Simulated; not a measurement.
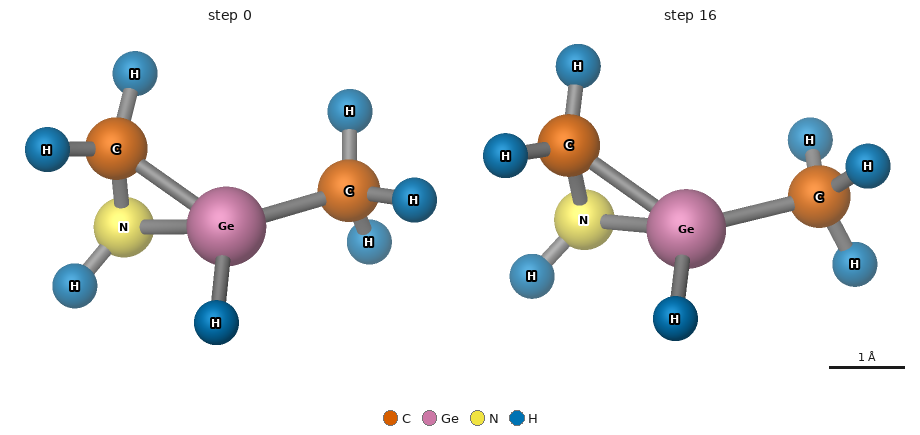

The structure of C$_{2}$H$_{7}$GeN (coarse preliminary run) before (left) and after (right) a relaxation, at one scale.

The picture is a ball-and-stick view, seen from a free direction.

The start comes from a force field.

All numbers below come from RKS PBE-D4/def2-SVP. (force threshold 0.03 eV/Å; at most 200 steps)

### What changed between the two?

After 14 accepted moves (16 points after the start) the energy has fallen by 74.5 kJ/mol. Largest force component: 5.8 eV/Å at the start, 0.0043 eV/Å at the end. The line search rejected the trial steps at points 8, 9 of the run, counted from 0. The forces were under the threshold at step 10 (counted from 0), but the run went on from there. The largest moves after the best rigid fit, 0.60 Å, are those of H atoms. By element the largest moves are H 0.60 Å, C 0.18 Å, N 0.17 Å, Ge 0.16 Å. Among the contacts that change: C–N 1.320 → 1.483 Å, C–Ge 1.888 → 1.953 Å, C–H 1.169 → 1.107 Å, C–H 1.132 → 1.107 Å. Bond angles that change, for instance: C–Ge–C 114.2° → 124.1°, C–Ge–H 123.6° → 116.8°, Ge–N–H 107.1° → 113.8°. Among other motions, torsion angles change about C–Ge by about 30°.

Time and hardware: the run behind this (11 atoms in its input) took 9.5 s on 4 threads of Intel Xeon 6975P-C. The command was `dft run in.yaml --threads 4 --pin off --events-out ev --progress --plain --max-ram 10444MiB`. The host was shared with other jobs. The program was a development build.
